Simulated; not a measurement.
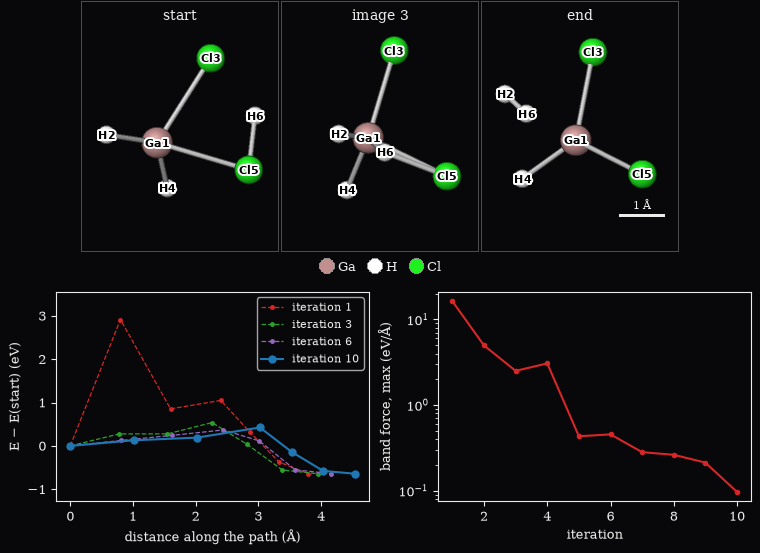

A search for the minimum-energy path of GaH$_{3}$Cl$_{2}$ by the nudged elastic band. Images are numbered from 0 (start) to 6 (end). The plot follows the band through its iterations. A ball-and-stick model, seen at a tilt.

Computed with an electronic-structure code, RKS PBE-D4/def2-SVP.

The input:
```yaml
crystal:
  periodic: [false, false, false]
  atoms:
    - { symbol: Ga, position_ang: [-0.208251, 0.153807, 0.214895] }
    - { symbol: H, position_ang: [-0.307274, 1.134303, 1.43169] }
    - { symbol: Cl, position_ang: [1.936387, -0.33303, -0.310817] }
    - { symbol: H, position_ang: [-1.196511, -0.228129, -0.938127] }
    - { symbol: Cl, position_ang: [-0.02092, -2.185411, 1.498215] }
    - { symbol: H, position_ang: [1.129469, -1.853638, 0.878144] }
basis:
  gaussian: { orbitals: def2-SVP }
hamiltonian:
  xc: pbe
  dispersion: d4
neb:
  order_check: false
  images: 5
  f_tol: 0.05
  max_iterations: 10
  final_atoms:
    - { symbol: Ga, position_ang: [0.10136646, -0.88550166, -0.30033773] }
    - { symbol: H, position_ang: [0.25764387, 0.68647875, 1.81042989] }
    - { symbol: Cl, position_ang: [2.06759432, -0.24464448, -0.91258134] }
    - { symbol: H, position_ang: [-1.18941011, -0.11701524, -0.71668196] }
    - { symbol: Cl, position_ang: [0.03428244, -2.75534017, 0.77823901] }
    - { symbol: H, position_ang: [0.06142302, 0.00392479, 2.11493212] }
  initial_path:
    images:
      - { positions_ang: [[-0.208251, 0.153807, 0.214895], [-0.307274, 1.134303, 1.43169], [1.936387, -0.33303, -0.310817], [-1.196511, -0.228129, -0.938127], [-0.02092, -2.185411, 1.498215], [1.129469, -1.853638, 0.878144]] }
      - { positions_ang: [[-0.11041192, 0.08003525, 0.1104877], [-0.23295938, 0.83528862, 1.55103619], [1.99443444, -0.34449526, -0.54285896], [-1.19619193, -0.18758904, -0.96053931], [0.10685537, -2.22027034, 1.36539962], [0.77117342, -1.47506723, 1.25047476]] }
      - { positions_ang: [[-0.01257284, 0.0062635, 0.0060804], [-0.15864476, 0.53627425, 1.67038238], [2.05248187, -0.35596052, -0.77490092], [-1.19587285, -0.14704908, -0.98295162], [0.23463075, -2.25512968, 1.23258423], [0.41287783, -1.09649646, 1.62280552]] }
      - { positions_ang: [[0.08526624, -0.06750825, -0.09832689], [-0.08433015, 0.23725987, 1.78972858], [2.11052931, -0.36742578, -1.00694289], [-1.19555378, -0.10650912, -1.00536392], [0.36240612, -2.28998903, 1.09976885], [0.05458225, -0.71792568, 1.99513628]] }
      - { positions_ang: [[0.09063298, -0.34017272, -0.16566384], [0.02966119, 0.3869995, 1.79662901], [2.09621765, -0.32649868, -0.97548904], [-1.19350589, -0.11001116, -0.9091366], [0.25303156, -2.44510607, 0.99259223], [0.0568625, -0.47730886, 2.03506823]] }
      - { positions_ang: [[0.09599972, -0.61283719, -0.23300079], [0.14365253, 0.53673913, 1.80352945], [2.08190598, -0.28557158, -0.94403519], [-1.191458, -0.1135132, -0.81290928], [0.143657, -2.60022312, 0.88541562], [0.05914276, -0.23669203, 2.07500018]] }
      - { positions_ang: [[0.10136646, -0.88550166, -0.30033773], [0.25764387, 0.68647875, 1.81042989], [2.06759432, -0.24464448, -0.91258134], [-1.18941011, -0.11701524, -0.71668196], [0.03428244, -2.75534017, 0.77823901], [0.06142302, 0.00392479, 2.11493212]] }
```

Run as
```bash
dft run input.yaml --threads 1 --pin off --max-ram 2048MiB --backend cpu --events-out ev --progress --plain --runs-dir out
```

Judge this run.

Answer. The result isn't final. The band hadn't converged when the run stopped after 10 iterations. The largest component of the band force went from 16 to 0.097 eV/Å. The barrier read from it is provisional, though the highest image hardly moved in the last two iterations. The iteration limit was low. The first iteration put the highest image at 2.92 eV. Forward barrier 0.42 eV, backward barrier 1.07 eV, with image 3 at the top; the reaction energy is −0.64 eV.

Run time: the PBE-D4/def2-SVP path search behind this (6 atoms in its input) lasted 1.9 min of wall time on one thread of Arm Neoverse V1, with a peak memory of 0.12 GiB. The host was shared with other jobs. The program was a development build.
